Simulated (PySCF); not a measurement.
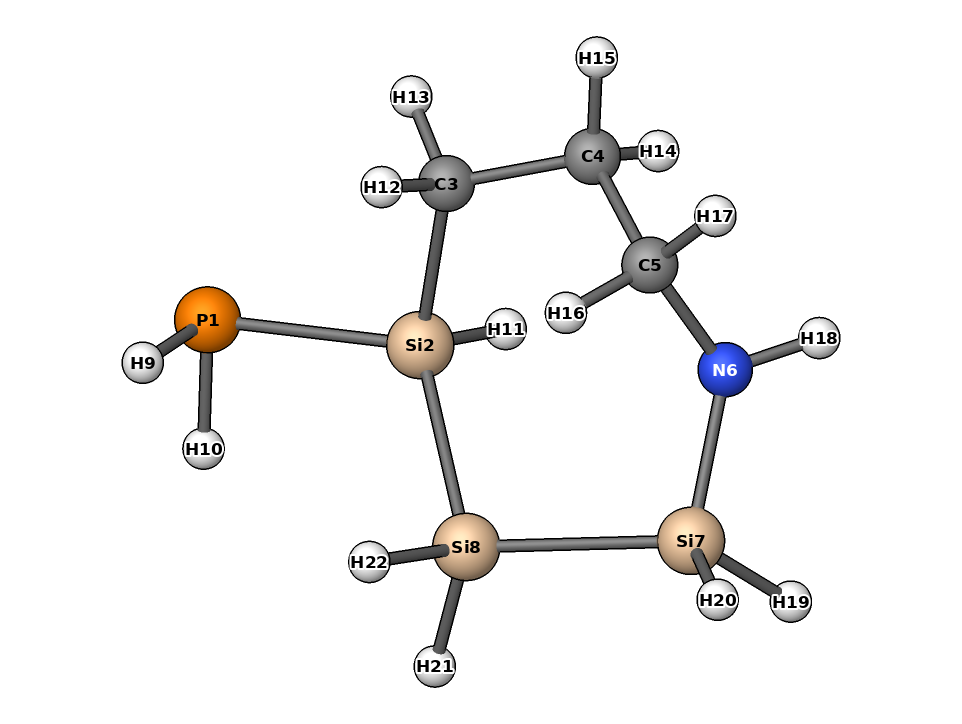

The questions are on Hirshfeld charges. The geometry was computed by an optimisation with GFN2-xTB. No frequency run is at hand to confirm it as a minimum. Properties computed with PBE0/pcSseg-1, gas phase (PySCF 2.14.0).

List the Hirshfeld charges.

| atom | value (e) |
| --- | --- |
| P1 | −0.02 |
| Si2 | 0.22 |
| C3 | −0.16 |
| C4 | −0.07 |
| C5 | −0.02 |
| N6 | −0.24 |
| Si7 | 0.28 |
| Si8 | 0.13 |
| H9 | −0.01 |
| H10 | −0.01 |
| H11 | −0.08 |
| H12 | 0.03 |
| H13 | 0.04 |
| H14 | 0.03 |
| H15 | 0.04 |
| H16 | 0.04 |
| H17 | 0.04 |
| H18 | 0.12 |
| H19 | −0.08 |
| H20 | −0.09 |
| H21 | −0.08 |
| H22 | −0.08 |

The geometry is semi-empirical. Around P, Si such bond lengths and angles can be off by a tenth of an ångström or more and by several degrees, and values that hang on the shape move with them.

The PBE0/pcSseg-1 NMR shielding run behind this (22 atoms in its input) took 99 s (wall time) on one thread of Arm Neoverse N1, with a peak memory of 1 GiB. The host was shared, so the time is rough.
